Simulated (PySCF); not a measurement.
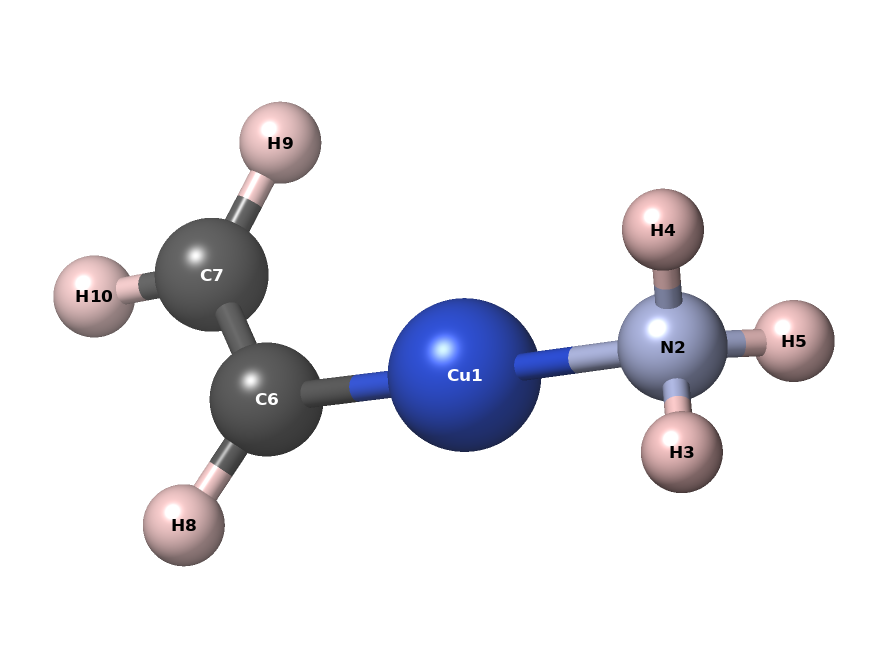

Charge 0, singlet. Computed geometry: PBE0-D3(BJ)/def2-SVP optimisation. No frequency run is at hand to confirm it as a minimum. Level of theory: PBE/pcJ-1 (pcSseg-1 on Cu) indirect spin-spin coupling, non-relativistic, gas phase (PySCF 2.14.0). Isotopes: 13C, 1H, 15N.

Give the spin–spin coupling constants of these pairs, with the number of bonds between them: N2/H5, N2/H3, N2/H4, N2/C6, N2/H8.

| pair | bonds apart | J (Hz) |
| --- | --- | --- |
| N2, H5 | 1 | −62.2 |
| N2, H3 | 1 | −62.1 |
| N2, H4 | 1 | −62.4 |
| N2, C6 | 2 | −12.7 |
| N2, H8 | 3 | −3.1 |

The PBE/pcJ-1 Cu:pcSseg-1 indirect spin-spin coupling run behind this took 60 s (wall time) on one thread of Intel Xeon at 2.5 GHz. Shared host.
